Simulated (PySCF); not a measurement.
## NMR shielding calculation, with input and output: C₈H₆F₂

C₈H₆F₂, computed with GIAO PBE0/pcSseg-1 NMR shielding, non-relativistic, gas phase (PySCF 2.14.0).

The geometry comes from this level: GFN2-xTB. Figures and captions count atoms from 1; the log counts them from 0 in places.

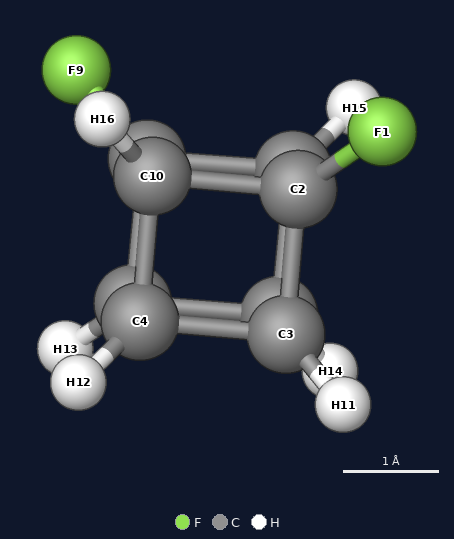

Figure 1. The structure as given in the input (ball-and-stick view, seen at a tilt; atoms are numbered from 1 in the order of the input).

**Results in brief**

- outcome: converged
- total energy: −507.355105 hartree
- HOMO: −7.83 eV
- LUMO: 1.06 eV
- dipole moment: 2.04 D
- isotropic shielding, F: 341.5 to 341.6 ppm
- isotropic shielding, C: 90.0 to 157.7 ppm
- isotropic shielding, H: 27.2 to 28.3 ppm
- hardware: 1 CPU thread, shared host
- wall time: 31 s
- peak memory: 0.89 GiB

**The input**
```
{"job": {"kind": "nmr", "xc": "PBE0", "basis": "pcSseg-1"}, "charge": 0, "multiplicity": 1}
F     -1.509928     1.911415    -1.079407
C     -0.747952     0.934896    -0.533065
C     -1.116058    -0.562555    -0.519238
C      0.329637    -0.904144    -0.946415
C      0.746854    -0.989804     0.539474
C     -0.695833    -0.635014     0.966611
C     -0.344349     0.872381     0.955958
C      1.090100     0.513340     0.511542
F      2.212921     1.057739     1.036306
C      0.692335     0.600338    -0.977856
H     -2.016308    -0.985875    -0.942340
H      0.601076    -1.618255    -1.712133
H      1.364401    -1.760565     0.979200
H     -1.254243    -1.131731     1.748935
H     -0.609207     1.596873     1.712930
H      1.248953     1.109907    -1.751912
```

The first line tells a small driver script what to run in PySCF; the rest is the geometry in Å.

Run as:
```bash
OMP_NUM_THREADS=1 python <driver script> task.json out
```

**Log**
```
coarse grid: 14584 points
cycle   1  E = -507.2064904695  dE =  2.309e+00  |g| = 6.267e-01  |ddm| = 4.296e+00
cycle   2  E = -507.1662841831  dE =  4.021e-02  |g| = 8.420e-01  |ddm| = 1.202e+00
cycle   3  E = -507.2757860405  dE = -1.095e-01  |g| = 7.979e-02  |ddm| = 6.904e-01
cycle   4  E = -507.2766690773  dE = -8.830e-04  |g| = 4.643e-02  |ddm| = 1.053e-01
cycle   5  E = -507.2771218846  dE = -4.528e-04  |g| = 5.041e-03  |ddm| = 4.604e-02
cycle   6  E = -507.2771256840  dE = -3.799e-06  |g| = 2.887e-03  |ddm| = 8.394e-03
final grid: 145104 points
cycle   7  E = -507.3550793252  dE = -6.541e-05  |g| = 1.075e-02  |ddm| = 7.909e-02
cycle   8  E = -507.3550457086  dE =  3.362e-05  |g| = 1.726e-02  |ddm| = 2.701e-02
cycle   9  E = -507.3551046576  dE = -5.895e-05  |g| = 1.017e-03  |ddm| = 1.553e-02
cycle  10  E = -507.3551048325  dE = -1.749e-07  |g| = 3.882e-04  |ddm| = 1.106e-03
cycle  11  E = -507.3551048581  dE = -2.556e-08  |g| = 4.843e-05  |ddm| = 3.351e-04
cycle  12  E = -507.3551048585  dE = -4.438e-10  |g| = 2.414e-05  |ddm| = 7.908e-05
```

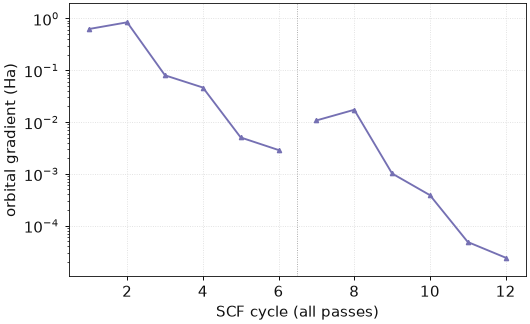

Figure 2. Convergence of the self-consistent field: orbital gradient against the SCF cycle. The dotted line marks the change from a coarse to the final integration grid. The first 6 cycles use a coarse grid, the final grid takes over at cycle 7, and the field converges after 12 cycles in all.

```
converged SCF energy = -507.3551048585

GIAO shielding tensors (ppm)
atom      isotropic    diamagn.    paramagn.     s11        s22        s33       span
  0 F      341.570     468.930    -127.359    323.883    346.247    354.581     30.698
  1 C       90.040     233.790    -143.750     76.232     79.023    114.864     38.632
  2 C      130.833     243.324    -112.491    100.493    133.859    158.147     57.653
  3 C      157.714     240.366     -82.651    133.091    168.816    171.235     38.144
  4 C      130.858     243.303    -112.444    100.546    133.906    158.122     57.576
  5 C      157.743     240.354     -82.611    133.149    168.855    171.223     38.074
  6 C      122.704     246.405    -123.701     94.945    123.981    149.187     54.242
  7 C       90.013     233.761    -143.748     76.226     79.013    114.800     38.574
  8 F      341.507     468.926    -127.419    323.763    346.187    354.570     30.807
  9 C      122.773     246.405    -123.632     95.103    124.008    149.206     54.103
 10 H       27.677      30.371      -2.694     26.673     27.054     29.305      2.632
 11 H       28.296      30.543      -2.247     26.513     26.568     31.808      5.296
 12 H       27.679      30.366      -2.687     26.673     27.055     29.309      2.637
 13 H       28.296      30.540      -2.244     26.512     26.560     31.815      5.303
 14 H       27.154      29.842      -2.688     26.237     26.615     28.610      2.372
 15 H       27.155      29.843      -2.687     26.229     26.616     28.622      2.393
```

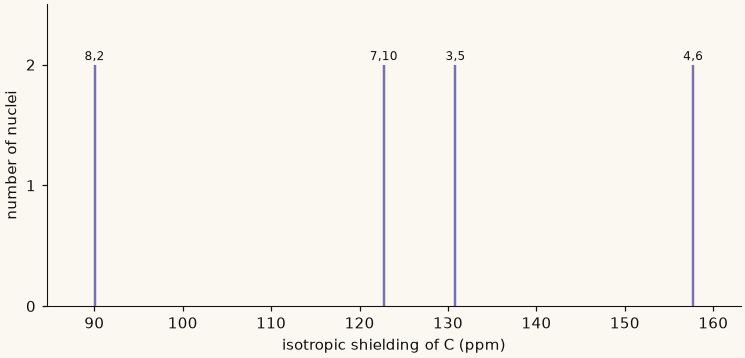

Figure 3. Isotropic shieldings of the carbon nuclei in this fixed geometry, labelled by atom number; shielding grows to the right, so chemical shift grows to the left. The least shielded is C8 (90.0 ppm), the most shielded C6 (157.7 ppm).

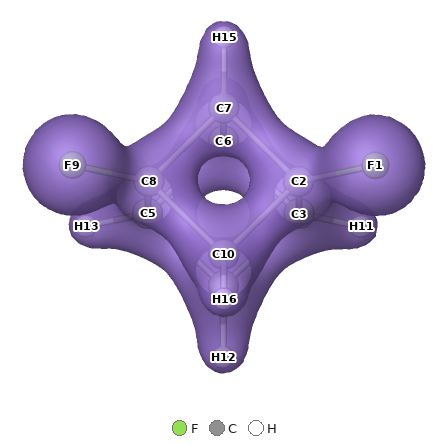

Figure 4. Isosurface of the electron density at 1 e/Å³ (purple), seen from the side. At this value the surface is in one piece. On the grid the lowest density along these lines, outside the cores, is 1.7 e/Å³ (C–F, 1.35 Å), 1.6 e/Å³ (C–C, 1.54 Å) and 1.9 e/Å³ (C–H, 1.08 Å).

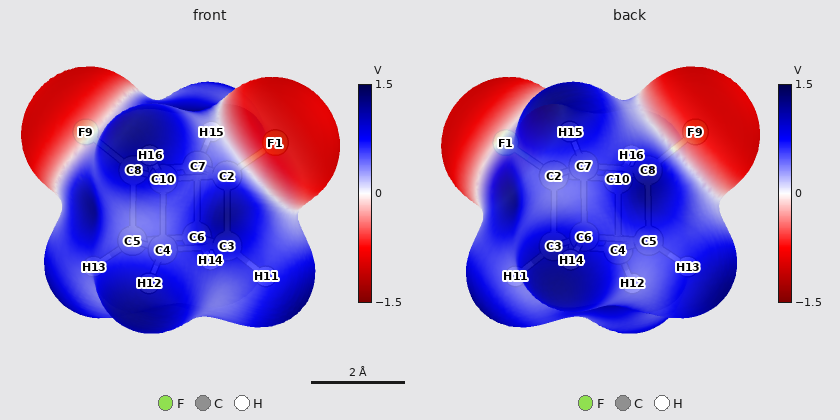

Figure 5. The electrostatic potential painted on the density surface at 0.004 e/bohr³, seen at a tilt and from behind; red is negative and blue positive. Its dipole moment is 2.04 D.

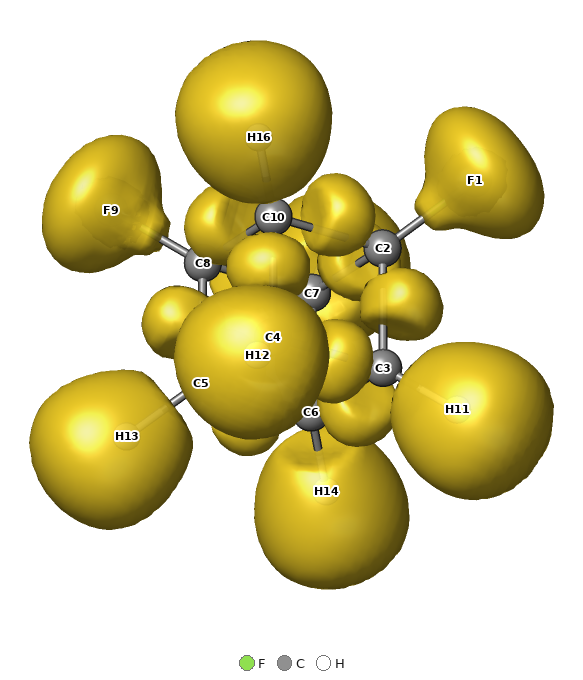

Figure 6. Isosurface of the electron localisation function at 0.75 (yellow), seen at a tilt. Only the valence region is drawn (cores and ρ < 0.01 e/Å³ removed). Profiles from the grid: C–F (1.35 Å): the ELF peaks at about 0.85 between the atoms, which marks a shared but strongly polarised pair. C–C (1.54 Å): the ELF peaks at about 0.95 between the atoms, which marks a covalent bond.

Hardware: one thread of Arm Neoverse V2. The machine was shared with other jobs.
